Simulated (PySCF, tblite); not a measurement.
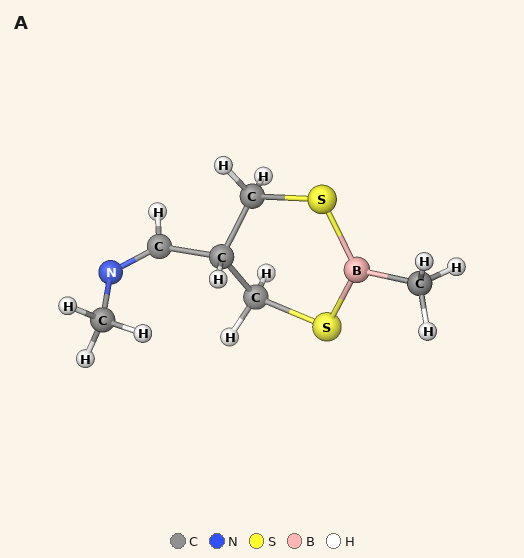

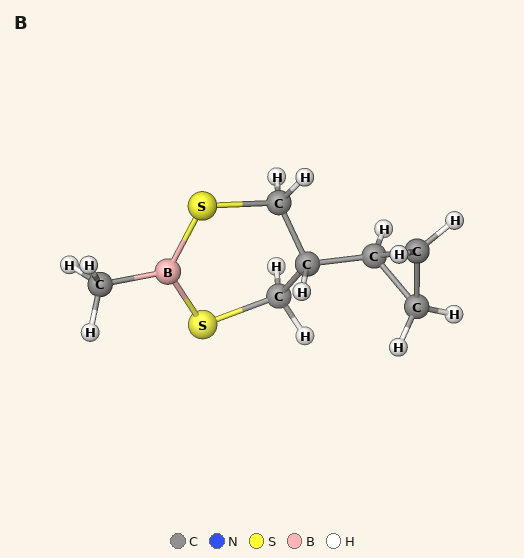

Two related species, optimised with GFN2-xTB; properties computed with PySCF 2.14.0. Both: charge 0, singlet.

Identify both.

Answer. A is C6H12BNS2 (C/N=C\C1CSB(C)SC1), B is C7H13BS2 (CB1SCC(C2CC2)CS1).

Compare them. With PBE0/pcSseg-1: dipole moment (D), HOMO–LUMO gap (eV), HOMO energy (Kohn–Sham orbital) (eV), shielding of B (ppm), Hirshfeld charge of B (e), IAO charge of B (e). With GFN2-xTB: mean B–C length (Å), mean B–S length (Å).

| quantity | A | B |
| --- | --- | --- |
| dipole moment (D) | 0.68 | 2.78 |
| HOMO–LUMO gap (eV) | 6.55 | 6.59 |
| HOMO energy (Kohn–Sham orbital) (eV) | −7.00 | −6.78 |
| shielding of B (ppm) | 40.3 | 40.2 |
| Hirshfeld charge of B (e) | 0.08 | 0.07 |
| IAO charge of B (e) | −0.09 | −0.09 |
| mean B–C length (Å) | 1.584 | 1.585 |
| mean B–S length (Å) | 1.790 | 1.789 |

Each is one conformer, and GFN2-xTB frequency runs at these geometries show minima.

The geometry is semi-empirical. Around B such bond lengths and angles can be off by a tenth of an ångström or more and by several degrees, and values that hang on the shape move with them.

Wall times with 22 to 23 atoms in the input: PBE0/pcSseg-1 NMR shielding in PySCF (2 runs), 2.2 to 2.3 min each. They ran on one thread of Arm Neoverse N1. The hosts were shared with other jobs.
